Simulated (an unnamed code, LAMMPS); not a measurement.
# Mg2+ triflate in dimethyl carbonate and dimethoxyethane at 300 K (230 atoms): cheaper and dearer calculations compared, part 3 of 5

Aim: see how far forces, energy, pressure and gap of Mg2+ triflate in dimethyl carbonate and dimethoxyethane at 300 K (230 atoms) move when the settings change, and what each change costs. A setting counts as converged where the r.m.s. difference of forces stays under 1 % of the r.m.s. force.

unnamed code; Kohn-Sham DFT, PBE+D3(BJ), PAW (set soft_2), plane waves.

The cell: 53 C, 47 O, 112 H, 4 S, 12 F and 2 Mg. The network of contacts between molecules at the start is that of the classical potential that made the cell. The density was typed from a rule of thumb and may lie off the real one at this temperature. Only the Γ point is sampled, in a cell whose shortest periodic width is 14 Å.

So far. Step 7 (Support functions low): Forces differ from the reference by 5.7 meV/Å r.m.s., 0.59 % of their size, within a tolerance of 1 %; the energy by -4.7 meV/atom and the pressure by -0.028 GPa. It took 2.3 min and 15 cycles; the reference's time can't be set against it, since the two runs asked for unlike analyses. Step 8 (RPW86 exchange with PBE correlation+rVV10): Forces differ from the reference by 137 meV/Å r.m.s., 14 % of their size; the pressure by +0.65 GPa and the gap by -0.028 eV.

### Step 9. Functional HSE06+D3(BJ)

HSE06 mixes in a quarter of exact exchange at short range, which counters self-interaction, at a higher cost. Besides, the parameters of the dispersion term change with the functional.

This step: Kohn-Sham DFT, HSE06+D3(BJ), PAW (set soft_2), plane waves (unnamed code).

Input file input.yaml:

```yaml
crystal:
  lattice:
    - [13.94215, 0.0, 0.0]
    - [0.0, 13.94215, 0.0]
    - [0.0, 0.0, 13.94215]
  atoms:
    [... the 230 atom lines of step 3 ...]
kpoints:
  mp_grid: { grid: [1, 1, 1] }
hamiltonian:
  xc: hse06
  dispersion: d3bj
scf:
  occupations: { method: fixed }
output:
  forces: true
  stress: true
  populations: true
  dos:
    method: { smearing: { sigma: 0.08 } }
    de: 0.1
    projected: { site_lists: { C: [C], F: [F], H: [H], Mg: [Mg], O: [O] } }
  eigenvalues: true
```

The run is started by

```bash
$ dft run input.yaml --threads 8 --pin off --max-ram 15872MiB --backend cpu --events-out ev --progress --plain --runs-dir out
```

The program printed:

```text
Warning: output.stress: scf.convergence.dr2_threshold = 1e-7 eV (the SCF's general default) is looser than the 1.6e-9 eV advised for a printed stress (1e-10 eV for each atom of the cell: 230, of which 16 are counted). What an SCF threshold leaves in a stress goes as its square root, and in the free energy as the threshold itself, and one threshold admits the most on a small cell: [...]
Warning: output.stress: scf.exx.energy_threshold = 1e-6 eV is looser than the 1.6e-7 eV advised for a stress under a hybrid functional (1e-8 eV for each atom of the cell: 230, of which 16 are counted). Every SCF of the exchange loop can meet its threshold on dr2 while the loop round them stops early: [...]
[...]
davidson cushion auto → on  (no smearing: the cushion is to keep the highest requested band from converging to the state above it; pin scf.eigensolver.cushion to override)
Crystal: 230 atoms, lattice volume = 2710.125 Å³
Basis set: ecut = 420 eV, 52923 PW (Γ), exchange–correlation on 192×192×192 points (8 copies of the dense FFT grid, shifted against one another)
Bands: 597, of which v1, the nominal top of the filled ones, is band 367 counted from 1 (366 counted from 0)
Symmetry: 1 space group operations
[...]
k-points: 1
[...]
SCF iter   1: F=—  HF=-58888.770540 eV  |F-HF|=—  |Δ(HF+E_count)|=         —  Δρ=5.19e-3  dr2=1.06e0  ethr=1.77e-3  ⟨swp⟩=10.0  Hψ=3329  notcnv=0
[...]
iter 5 solved again at ethr=1.88e-7 eV; its pass at ethr=2.18e-6 eV (dr2=1.38e-3 eV) is discarded
SCF iter   5: F=-58888.495573 eV  HF=-58888.495795 eV  |F-HF|=2.23e-4  |Δ(HF+E_count)|=   1.10e-3  Δρ=2.76e-4  dr2=1.39e-3  ethr=1.88e-7  ⟨swp⟩=3.0  Hψ=2945  notcnv=0
SCF 1 stopped early in 5 iterations: F = -58888.495573 eV  dr2 = 1.39e-3
[...]
Exchange kernel: α = 0.2500, screened, ω = 0.2079 Å⁻¹, Wigner–Seitz truncation, v(0) = 1016.3871 eV·Å³, q-mesh 1×1×1, nearest image of the exchange supercell L = 13.94 Å, pair-density grid 72×72×72, without the augmentation charges, whose exchange is taken in its separable form (sized by the pseudopotential files, [...]
Frozen-core exchange: fock
SCF iter   1: F=—  HF=-58883.870077 eV  |F-HF|=—  |Δ(HF+E_count)|=         —  Δρ=7.19e-3  dr2=1.18e0  ethr=1.89e-6  ⟨swp⟩=11.0  Hψ=3602  notcnv=0
[...]
SCF iter   7: F=—  HF=-58883.703469 eV  |F-HF|=—  |Δ(HF+E_count)|=   1.11e-3  Δρ=7.03e-5  dr2=1.07e-4  ethr=8.71e-8  ⟨swp⟩=4.0  Hψ=2070  notcnv=0
SCF iter   8: F=-58883.703439 eV  HF=-58883.703445 eV  |F-HF|=6.59e-6  |Δ(HF+E_count)|=   2.35e-5  Δρ=2.53e-5  dr2=3.25e-5  ethr=1.14e-8  ⟨swp⟩=4.0  Hψ=1505  notcnv=0
SCF 2 stopped early in 8 iterations: F = -58883.703439 eV  dr2 = 3.25e-5
  Residual-converged pass: ⟨swp⟩=4.0  Hψ=1449  notcnv=0  max |occ|·‖R‖ = 6.5e-6 eV (tolerance 6.7e-6 eV)  dr2=3.25e-5  dr2_onsite=5.75e-7  max |Δocc| = 0.0e0
hybrid outer 1: dexx = +2.520e-1 eV, tail = 3.30e-4 eV
[...]
Frozen-core exchange: fock
SCF iter   1: F=—  HF=-58883.701644 eV  |F-HF|=—  |Δ(HF+E_count)|=         —  Δρ=6.26e-5  dr2=8.25e-5  ethr=2.25e-7  ⟨swp⟩=8.0  Hψ=1626  notcnv=0
[...]
SCF iter   5: F=—  HF=-58883.701625 eV  |F-HF|=—  |Δ(HF+E_count)|=   7.36e-8  Δρ=1.43e-6  dr2=3.67e-8  ethr=1.27e-11 (applied; sched 7.24e-12)  ⟨swp⟩=13.0  Hψ=1975  notcnv=0
SCF iter   6: F=-58883.701625 eV  HF=-58883.701625 eV  |F-HF|=2.60e-9  |Δ(HF+E_count)|=   8.50e-9  Δρ=3.76e-7  dr2=3.52e-9  ethr=2.35e-11 (applied; sched 4.78e-12)  ⟨swp⟩=3.0  Hψ=1326  notcnv=0
SCF 3 converged in 6 iterations: F = -58883.701625 eV  dr2 = 3.52e-9
[...]
hybrid outer 2: dexx = +5.371e-6 eV, tail = 6.17e-8 eV, Δε = 2.62e-3 eV (about 4.01e-5 eV left of the loop's levels), ΔF = 1.74e-2 eV/Å (tail 1.23e-3)
[...]
Frozen-core exchange: fock
SCF iter   1: F=—  HF=-58883.701625 eV  |F-HF|=—  |Δ(HF+E_count)|=         —  Δρ=8.27e-7  dr2=6.99e-9  ethr=4.20e-11  ⟨swp⟩=13.0  Hψ=1779  notcnv=0
SCF iter   2: F=-58883.701625 eV  HF=-58883.701625 eV  |F-HF|=8.44e-10  |Δ(HF+E_count)|=   1.86e-9  Δρ=2.60e-7  dr2=1.14e-9  ethr=2.33e-11 (applied; sched 1.00e-12)  ⟨swp⟩=3.0  Hψ=1315  notcnv=0
SCF 4 converged in 2 iterations: F = -58883.701625 eV  dr2 = 1.14e-9
[...]
hybrid SCF converged: 3 outer / 16 inner (+5 warm-up), last move |dexx| = 1.40e-9 eV, tail = 2.45e-9 eV
[...]
Free energy (F): -58883.701625 eV
Frozen-core exchange: fock
[...]
Internal energy: -58883.701625 eV  (E = F + TS)
E sigma→0 (E₀):  -58883.701625 eV
Fermi energy:    -1.622227 eV
[...]
Σ components = -58883.701625   (vs F -58883.701625, Δ=7.28e-12)
--- Forces (eV/Å), atoms counted from 1 ---
  atom   1  C     -1.39748769    -1.15797589    -0.35525755
  atom   2  O      1.00112185    -2.06442070    -0.60381115
  atom   3  C      0.01233915     0.72262112     2.00625972
  atom   4  C     -1.08340540    -0.10840734    -1.20004279
[...]
atom 230  Mg     0.17262284     0.28893831    -0.91524079
  max |Σ_I F_I| component: 1.60e-4 eV/Å
--- Stress (GPa, compression-positive) ---
       -1.464217       0.676836       0.378264
        0.676836      -0.837320      -0.173834
        0.378263      -0.173834      -1.164958
  P = ⅓ Tr σ = -1.1555 GPa (-11.555 kbar)
--- Band table (eV) ---
[...]
--- Löwdin populations: 230 sites ---
  site symbol       q [e]
     0      C      4.2196
     1      O      6.3521
     2      C      4.0467
[...]
229     Mg      8.3642
  spilling = 0.014636 (of n_electrons = 734.000000)
```

The job ended after 13 min (8 threads of Arm Neoverse V2, shared host; peak memory 12 GiB; 1.6 h of CPU time).

The program notes that the exchange threshold is loose for the stress and the SCF threshold is loose for the stress.

Forces differ from the reference by 332 meV/Å r.m.s., 35 % of their size; the pressure by -2.9 GPa and the gap by +1.8 eV. It took 13 min and 21 cycles; the reference's time can't be set against it, since the two runs asked for unlike analyses.

The run gave:

```
free energy                                      : -58883.7016 eV
free energy per atom                             : -256.0161 eV/atom
SCF cycles                                       : 21
pressure                                         : -1.155 GPa
r.m.s. force component                           : 1.054 eV/Å
longest force                                    : 6.132 eV/Å
Fermi energy                                     : -1.622 eV
gap (highest filled to lowest empty level) : 5.561 eV
spilling of the projection                       : 0.01464
```

Length of the force by element and coordination:

| element | coordination | atoms | mean length of the force (eV/Å) | spread | least | most |
| --- | --- | --- | --- | --- | --- | --- |
| C | all | 53 | 2.17 | 0.838 | 0.814 | 4.83 |
| C | 3 | 7 | 2.74 | 1.29 | 1.11 | 4.83 |
| C | 4 | 46 | 2.08 | 0.706 | 0.814 | 3.98 |
| F | all | 12 | 1.37 | 0.456 | 0.838 | 2.37 |
| H | all | 112 | 0.985 | 0.573 | 0.0658 | 3.93 |
| Mg | all | 2 | 0.973 | 0.0025 | 0.970 | 0.975 |
| O | all | 47 | 2.04 | 0.877 | 0.544 | 4.30 |
| O | 1 | 12 | 2.12 | 1.06 | 0.544 | 4.11 |
| O | 2 | 30 | 2.01 | 0.855 | 0.686 | 4.30 |
| O | 3 | 5 | 2.03 | 0.364 | 1.47 | 2.53 |
| S | all | 4 | 4.09 | 1.57 | 2.33 | 6.13 |

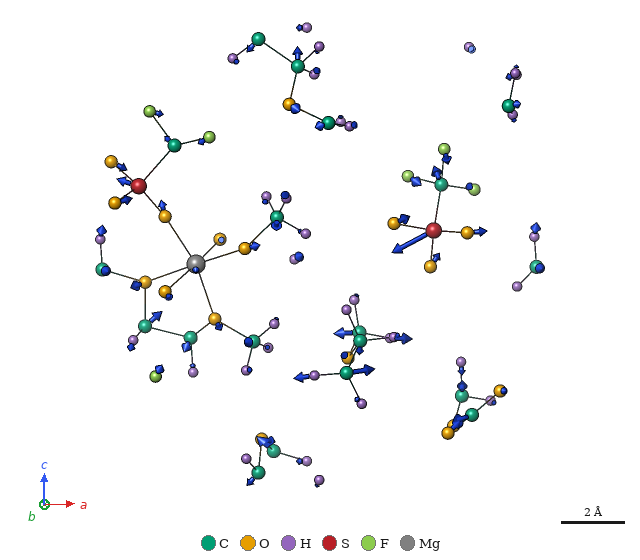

Forces as arrows; the longest in the cell is 6.13 eV/Å. Drawn is a slice 4 Å thick, seen along the normal of the ac plane. Bonds to atoms that aren't drawn are left out.

Löwdin charges by element and coordination (they lack the spilled electrons, 0.047 e an atom on average):

| element | coordination | atoms | mean charge (e) | spread | least | most |
| --- | --- | --- | --- | --- | --- | --- |
| C | all | 53 | 0.0284 | 0.374 | -0.259 | 0.807 |
| C | 3 | 7 | 0.769 | 0.0195 | 0.753 | 0.807 |
| C | 4 | 46 | -0.0843 | 0.256 | -0.259 | 0.728 |
| F | all | 12 | -0.235 | 0.0188 | -0.264 | -0.209 |
| H | all | 112 | 0.197 | 0.0193 | 0.157 | 0.244 |
| Mg | all | 2 | 1.64 | 0.0011 | 1.64 | 1.64 |
| O | all | 47 | -0.484 | 0.215 | -0.868 | -0.231 |
| O | 1 | 12 | -0.663 | 0.170 | -0.843 | -0.416 |
| O | 2 | 30 | -0.422 | 0.210 | -0.868 | -0.231 |
| O | 3 | 5 | -0.433 | 0.0104 | -0.443 | -0.418 |
| S | all | 4 | 2.38 | 0.0151 | 2.36 | 2.40 |

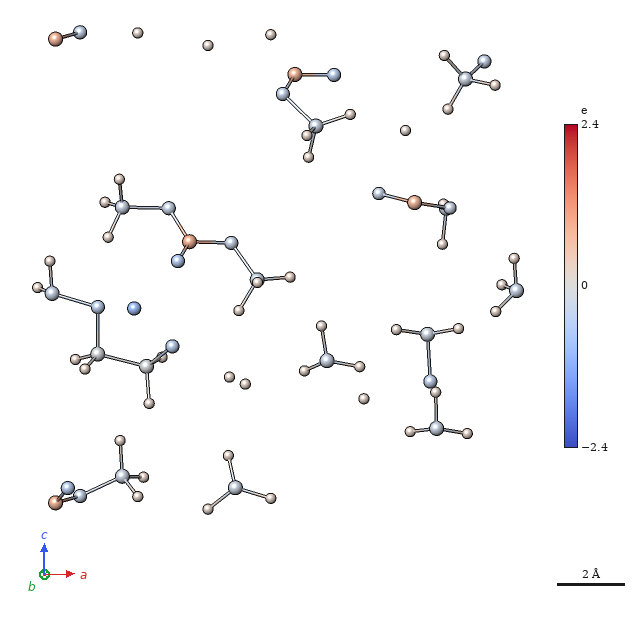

Atoms coloured by Löwdin charge. Drawn is a slice 4 Å thick, seen along the normal of the ac plane. Bonds to atoms that aren't drawn are left out.

States in the cell by windows of 1 eV, zero at the Fermi level; the larger projections on atomic orbitals stand beside the total:

| from (eV) | to (eV) | total | O p | C p | H s | F p |
| --- | --- | --- | --- | --- | --- | --- |
| -10 | -9 | 33.3 | 8.6 | 7.2 | 4.1 | 5.1 |
| -9 | -8 | 20.8 | 9.8 | 6.5 | 1.5 | 0.5 |
| -8 | -7 | 52.3 | 20.3 | 17.5 | 5.3 | 3.6 |
| -7 | -6 | 71.4 | 19.9 | 20.8 | 7.6 | 18.3 |
| -6 | -5 | 78.4 | 23.5 | 23.2 | 10.5 | 16.6 |
| -5 | -4 | 47.9 | 12.6 | 18.1 | 10.0 | 5.4 |
| -4 | -3 | 63.9 | 23.0 | 22.8 | 14.7 | 0.4 |
| -3 | -2 | 55.8 | 36.3 | 9.2 | 6.6 | 1.0 |
| -2 | -1 | 46.9 | 36.2 | 4.3 | 4.3 | 0.5 |
| -1 | 0 | 21.0 | 15.4 | 1.8 | 3.3 | 0.0 |
| 0 | 1 | 1.1 | 0.7 | 0.1 | 0.2 | 0.0 |
| 1 | 5 | 0.0 | 0.0 | 0.0 | 0.0 | 0.0 |

The curve was stored every 0.10 eV, coarse against its broadening of 0.08 eV, so these counts are rough.

With fixed occupations the program's Fermi level is the highest filled level; weight inside the gap is the broadening of levels at its edges.

Between -26 and -10 eV lie 200 more states.

The stored curve holds about 692 of the 734 electrons; the rest, give or take the few that broadening carries across the Fermi level, lie in deeper levels below its range.

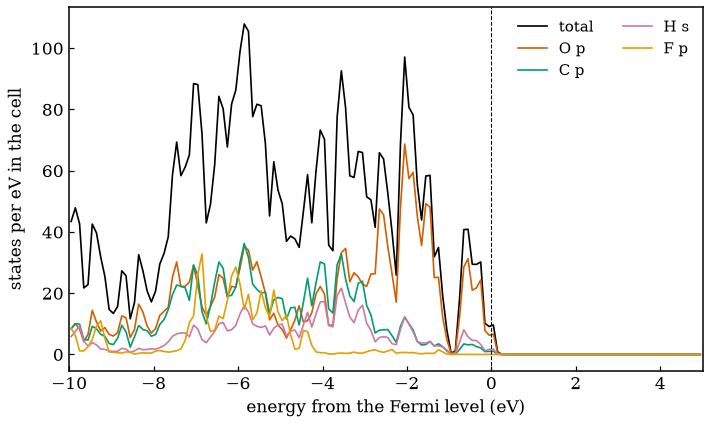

Total and projected density of states, with the broadening of the input.

Not all projections were asked for or kept, so they needn't add up to the total.

The levels nearest the highest filled one (over half full), pooled over k-points and spins:

| level less the highest filled one (eV) | occupation |
| --- | --- |
| -0.483 | 2 |
| -0.402 | 2 |
| -0.337 | 2 |
| -0.261 | 2 |
| -0.229 | 2 |
| 0 | 2 |
| 5.56 | 0 |
| 5.74 | 0 |
| 5.94 | 0 |
| 6.04 | 0 |
| 6.16 | 0 |
| 6.19 | 0 |

### Step 10. Support functions medium

With localised support functions most steps grow linearly with size, though the diagonalisation grows faster unless the density matrix is cut; this run measures error and cost at this size. Besides, the program derives a nominal cutoff of 631 eV for this run, against the reference's 420.

This step: Kohn-Sham DFT, PBE+D3(BJ), PAW (set soft_2), localised support functions (medium) (unnamed code).

input.yaml, the sections that differ from step 9:

```yaml
hamiltonian:
  xc: pbe
  dispersion: d3bj
scf:
  occupations: { method: fixed }
  eigensolver: { kind: { support_functions: { accuracy: medium } } }
  max_iter: 150
output:
  forces: true
  stress: true
  populations: true
  dos:
    method: { smearing: { sigma: 0.15 } }
    de: 0.1
    projected: { site_lists: { C: [C], F: [F], H: [H], Mg: [Mg], O: [O] } }
  eigenvalues: true
# crystal, kpoints: as in step 9
```

The program printed:

```text
[...]
Warning: basis.ecutwfc = 631 eV, auto-derived: no grid that the accuracy of the support functions lays serves the files at the lower one that their records recommend; a deck with other species or settings can derive another value
[...]
Crystal: 230 atoms, lattice volume = 2710.125 Å³
Basis set: ecut = 631 eV, 97521 PW (Γ), exchange–correlation on 240×240×240 points (8 copies of the dense FFT grid, shifted against one another)
Bands: 441, of which v1, the nominal top of the filled ones, is band 367 counted from 1 (366 counted from 0)
Symmetry: 1 space group operations
k-points: 1
[...]
SCF iter   1: F=—  HF=-59043.808607 eV  |F-HF|=—  |Δ(HF+E_count)|=         —  Δρ=1.86e-1  dr2=2.04e3  ethr=1.00e-1
[...]
SCF iter  16: F=—  HF=-58891.154481 eV  |F-HF|=—  |Δ(HF+E_count)|=   2.93e-3  Δρ=1.27e-5  dr2=7.32e-6  ethr=3.59e-9  κ⁻¹=1.3e-4(r=7)
SCF iter  17: F=-58891.156927 eV  HF=-58891.156928 eV  |F-HF|=1.32e-6  |Δ(HF+E_count)|=   2.45e-3  Δρ=7.04e-6  dr2=2.50e-6  ethr=9.98e-10
SCF 1 converged in 17 iterations: F = -58891.198397 eV  dr2 = 2.50e-6
[...]
SCF converged after 17 iterations
[...]
Free energy (F): -58891.198397 eV
[...]
Internal energy: -58891.198397 eV  (E = F + TS)
E sigma→0 (E₀):  -58891.198397 eV
Fermi energy:    -0.418100 eV
[...]
Σ components = -58891.198397   (vs F -58891.198397, Δ=0.00e0)
--- Forces (eV/Å), atoms counted from 1 ---
  atom   1  C     -1.18256435    -1.23527956    -0.36799345
  atom   2  O      0.41261014    -2.07762268    -0.90102917
  atom   3  C      0.03814415     0.76671019     2.15303781
  atom   4  C     -1.02853659    -0.28010584    -1.32405824
[...]
atom 230  Mg     0.16959496     0.32394975    -0.94429447
  max |Σ_I F_I| component: 9.48e-3 eV/Å
--- Stress (GPa, compression-positive) ---
        1.559927       0.619497       0.528639
        0.619497       2.089813       0.030972
        0.528639       0.030973       1.463537
  P = ⅓ Tr σ = 1.7044 GPa (17.044 kbar)
--- Band table (eV) ---
[...]
--- Löwdin populations: 230 sites ---
  site symbol       q [e]
     0      C      4.2367
     1      O      6.3278
     2      C      4.0614
[...]
229     Mg      8.3817
  spilling = 0.014276 (of n_electrons = 734.000000)
[...]
```

Wall time 2.7 min (8 threads); peak memory 7.2 GiB; 21 min of CPU time.

Keys that differ from the reference: support_functions.accuracy = "medium" and scf.max_iter = 150.

Forces differ from the reference by 5.7 meV/Å r.m.s., 0.60 % of their size, within a tolerance of 1 %; the energy by -4.7 meV/atom and the pressure by -0.029 GPa. It took 2.7 min and 17 cycles; the reference's time can't be set against it, since the two runs asked for unlike analyses.

### Step 11. Functional revPBE+D3(BJ)

This functional strengthens the gradient correction of exchange, which tends to weaken binding against PBE. Besides, the parameters of the dispersion term change with the functional.

This step: Kohn-Sham DFT, revPBE+D3(BJ), PAW (set soft_2), plane waves (unnamed code).

input.yaml, the sections that differ from step 10:

```yaml
hamiltonian:
  xc: revpbe
  dispersion: d3bj
scf:
  occupations: { method: fixed }
output:
  forces: true
  stress: true
  populations: true
  dos:
    method: { smearing: { sigma: 0.1 } }
    de: 0.1
    projected: { site_lists: { C: [C], F: [F], H: [H], Mg: [Mg], O: [O] } }
  eigenvalues: true
# crystal, kpoints: as in step 10
```

The program printed:

```text
[...]
Crystal: 230 atoms, lattice volume = 2710.125 Å³
Basis set: ecut = 420 eV, 52923 PW (Γ), exchange–correlation on 192×192×192 points (8 copies of the dense FFT grid, shifted against one another)
Bands: 597, of which v1, the nominal top of the filled ones, is band 367 counted from 1 (366 counted from 0)
Symmetry: 1 space group operations
[...]
k-points: 1
[...]
SCF iter   1: F=—  HF=-59057.137944 eV  |F-HF|=—  |Δ(HF+E_count)|=         —  Δρ=6.01e-3  dr2=1.26e0  ethr=1.77e-3  ⟨swp⟩=4.0  Hψ=2238  notcnv=0  defer=228
[...]
SCF iter  10: F=—  HF=-59056.869488 eV  |F-HF|=—  |Δ(HF+E_count)|=   4.61e-8  Δρ=2.84e-6  dr2=1.96e-7  ethr=1.20e-10  ⟨swp⟩=2.0  Hψ=733  notcnv=0  defer=227
SCF iter  11: F=-59056.869488 eV  HF=-59056.869488 eV  |F-HF|=3.02e-8  |Δ(HF+E_count)|=   5.06e-8  Δρ=1.09e-6  dr2=3.15e-8  ethr=1.36e-11  ⟨swp⟩=16.0  Hψ=4262  notcnv=0
SCF 1 converged in 11 iterations: F = -59056.869488 eV  dr2 = 3.15e-8
[...]
SCF converged after 11 iterations
Free energy (F): -59056.869488 eV
[...]
Internal energy: -59056.869488 eV  (E = F + TS)
E sigma→0 (E₀):  -59056.869488 eV
Fermi energy:    -0.319987 eV
[...]
Σ components = -59056.869488   (vs F -59056.869488, Δ=0.00e0)
--- Forces (eV/Å), atoms counted from 1 ---
  atom   1  C     -1.04579707    -1.30302140    -0.47334020
  atom   2  O      0.24225087    -2.13551924    -1.00153269
  atom   3  C      0.19292184     0.83115457     2.23898131
  atom   4  C     -1.16632988    -0.34129496    -1.38310624
[...]
atom 230  Mg     0.18360168     0.33009847    -0.98300402
  max |Σ_I F_I| component: 1.20e-4 eV/Å
--- Stress (GPa, compression-positive) ---
        2.210471       0.612068       0.593768
        0.612068       2.761881       0.106336
        0.593767       0.106336       2.091967
  P = ⅓ Tr σ = 2.3548 GPa (23.548 kbar)
--- Band table (eV) ---
[...]
--- Löwdin populations: 230 sites ---
  site symbol       q [e]
     0      C      4.2249
     1      O      6.3303
     2      C      4.0543
[...]
229     Mg      8.3732
  spilling = 0.014586 (of n_electrons = 734.000000)
```

It took 36 s on 8 threads; peak memory 4.3 GiB; 4.6 min of CPU time.

Forces differ from the reference by 79 meV/Å r.m.s., 8.2 % of their size; the pressure by +0.62 GPa and the gap by +0.063 eV.

### Step 12. A changed input

A doubtful change is made on purpose, to see how the program answers.

This step: Kohn-Sham DFT, PBE+D3(BJ), PAW (set soft_2), localised support functions (medium) (unnamed code).

input.yaml, the sections that differ from step 11:

```yaml
hamiltonian:
  xc: pbe
  dispersion: d3bj
scf:
  occupations: { method: fixed }
  eigensolver: { kind: { support_functions: { accuracy: medium, radius: 2.0 } } }
  max_iter: 50
output:
  forces: true
# crystal, kpoints: as in step 11
```

The program printed:

```text
Warning: scf.eigensolver.kind.support_functions: disabling space-group detection — the functions' gradient is summed over unrotated k-points, so no spatial operation reduces the k-mesh or symmetrises the density; time reversal is kept, so that k and −k are solved as one point where they differ and the mesh holds both, and exact exchange and, on two spinor components, a DFT+U term hold to it where the run has them: [...]
Warning: basis.ecutwfc = 631 eV, auto-derived: no grid that the accuracy of the support functions lays serves the files at the lower one that their records recommend; a deck with other species or settings can derive another value
settings of this run that can trade accuracy for cost: scf.eigensolver.kind.support_functions [...]
Engine: dft, aarch64-unknown-linux-gnu
Pseudopotentials: kind: paw
Pseudopotential: C, paw, valence charge 4, recommended cutoff 420 eV (normal), C.paw
Pseudopotential: O, paw, valence charge 6, recommended cutoff 420 eV (normal), O.paw
Pseudopotential: H, paw, valence charge 1, recommended cutoff 420 eV (normal), H.paw
Pseudopotential: S, paw, valence charge 6, recommended cutoff 420 eV (normal), S.paw
Pseudopotential: F, paw, valence charge 7, recommended cutoff 420 eV (normal), F.paw
Pseudopotential: Mg, paw, valence charge 10, recommended cutoff 420 eV (normal), Mg.paw
[... 5 lines on functional and potentials left out ...]
Error: SCF: the radius of support functions is under 3.34 Å, the least for these sites at the functions' level (scf.eigensolver.kind.support_functions.accuracy). Use scf.eigensolver.kind: auto, or type scf.eigensolver.kind.support_functions.radius at least as long, [...]
```

It took 3.8 s on 8 threads; peak memory 0.79 GiB.

The program refuses radii under 3.34 Å for these atoms at this level.

[end of part 3 of 5]

[Logs are printed without paths, hosts, clocks, repeated set-up lines and the standing remarks that a program may print on its own settings, such as how far it seeks lower states.]

[Hosts, paths, dates, database ids (printed as entryN), source tags and the programs' standing remarks are cut or masked in the printed files.]
